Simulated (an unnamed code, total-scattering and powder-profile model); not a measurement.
# Zn₅Pb: G(r) from the structure

Space group P-6m2 (no. 187), a = 3.0626 Å, c = 13.1534 Å.

| site | atom | x | y | z |
| --- | --- | --- | --- | --- |
| 1a | Pb | 0 | 0 | 0 |
| 2i | Zn | 2/3 | 1/3 | 0.2049 |
| 2g | Zn | 0 | 0 | 0.3528 |
| 1f | Zn | 2/3 | 1/3 | 1/2 |

The structure is made up (other elements in a known structure type) and was relaxed with DFT (PBEsol) in that symmetry; it need not be stable.

G(r) = 4πr[ρ(r) − ρ₀] is calculated in real space: each pair gives a Gaussian of variance (Ui + Uj)(1 − δ₂/r² + Qbroad²r²) and weight bi bj/⟨b⟩², damped by exp(−(Qdamp r)²/2) and cut at Qmax. Settings: X-ray weights (bi = Z), Uiso Pb 0.0058, Zn 0.0088 Å², Qmax 25 Å⁻¹, Qdamp 0.045 Å⁻¹, Qbroad 0.017 Å⁻¹, δ₂ 1 Å², r up to 12.0 Å.

Predict G(r) up to 12 Å.

| maximum (Å) | G (Å⁻²) | heaviest pairs near it |
| --- | --- | --- |
| 2.63 | 1.1 | Zn–Zn 2.625 Å, 4.8 per Zn on average |
| 3.09 | 8.1 | Pb–Pb 3.063 Å, 6 per Pb on average; Zn–Zn 3.063 Å, 6 per Zn on average |
| 4.00 | -0.7 | Zn–Zn 3.878 to 4.034 Å, 6 per Zn on average |

Weights bi bj/⟨b⟩² an atom pair: Pb–Pb 4.50, Pb–Zn 1.65, Zn–Zn 0.60.

Further pairs under 3.3 Å, not among the heaviest above: Pb–Zn 3.224 Å, 6 per Pb.

Maxima of clear prominence from the shortest distance on, r in Å (G in Å⁻²): 2.63 (1.1), 3.09 (8.1), 4.00 (-0.7), 4.46 (-0.4), 5.36 (5.6), 6.13 (0.9), 6.92 (1.8), 7.55 (0.9), 8.10 (6.9), 9.18 (4.5), 9.71 (0.7), 10.11 (1.1), 10.58 (-0.4), 11.05 (3.0), 11.81 (3.2).

```text
 0.90  -0.63   1.00  -0.70   1.10  -0.79   1.20  -0.84
 1.30  -0.92   1.40  -0.99   1.50  -1.05   1.60  -1.14
 1.70  -1.19   1.80  -1.27   1.90  -1.34   2.00  -1.39
 2.10  -1.50   2.20  -1.52   2.30  -1.53   2.40  -1.14
 2.50   0.03   2.60   1.03   2.70   0.67   2.80  -0.36
 2.90   1.24   3.00   5.92   3.10   8.05   3.20   5.23
 3.30   1.35   3.40  -1.14   3.50  -2.26   3.60  -2.42
 3.70  -2.33   3.80  -1.91   3.90  -1.17   4.00  -0.73
 4.10  -1.10   4.20  -1.82   4.30  -1.61   4.40  -0.64
 4.50  -0.51   4.60  -1.32   4.70  -1.86   4.80  -1.39
 4.90   0.06   5.00   1.24   5.10   1.41   5.20   2.60
 5.30   4.97   5.40   5.40   5.50   3.58   5.60   0.97
 5.70  -1.74   5.80  -3.28   5.90  -3.06   6.00  -1.17
 6.10   0.81   6.20   0.07   6.30  -2.20   6.40  -2.88
 6.50  -1.88   6.60  -0.48   6.70   0.47   6.80   1.18
 6.90   1.80   7.00   1.43   7.10   0.04   7.20  -1.09
 7.30  -1.08   7.40  -0.19   7.50   0.71   7.60   0.74
 7.70  -0.38   7.80  -1.55   7.90  -0.38   8.00   3.96
 8.10   6.87   8.20   3.88   8.30  -1.32   8.40  -3.80
 8.50  -4.13   8.60  -3.90   8.70  -3.79   8.80  -3.49
 8.90  -1.70   9.00   1.21   9.10   3.73   9.20   4.50
 9.30   3.08   9.40   0.57   9.50  -0.99   9.60  -0.34
 9.70   0.72   9.80   0.10   9.90  -0.50  10.00   0.31
10.10   1.10  10.20   0.52  10.30  -1.12  10.40  -1.95
10.50  -1.09  10.60  -0.42  10.70  -1.67  10.80  -2.88
10.90  -0.95  11.00   2.43  11.10   2.52  11.20  -0.35
11.30  -1.69  11.40  -0.85  11.50  -0.22  11.60   0.46
11.70   2.08  11.80   3.20
```
(pairs of r in Å and G in Å⁻²)

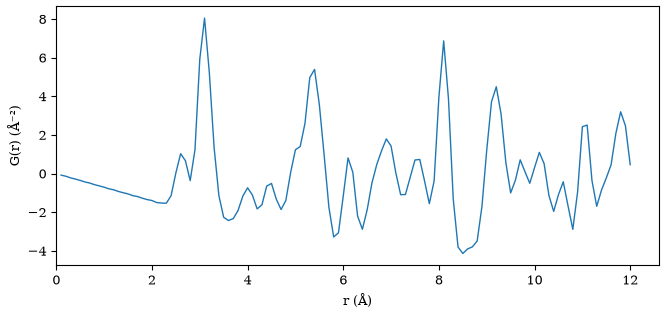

Cost of the run (unnamed code, cell relaxation, PBEsol, Zn5Pb, 6 atoms, k-mesh 10×10×2, cutoff 420 eV): 40 s of wall time on 4 threads of Arm Neoverse V1, shared host.

[Logs are printed without paths, hosts, clocks, repeated set-up lines and the standing remarks that a program may print on its own settings, such as how far it seeks lower states.]

[A formula made up here can match a known compound.]
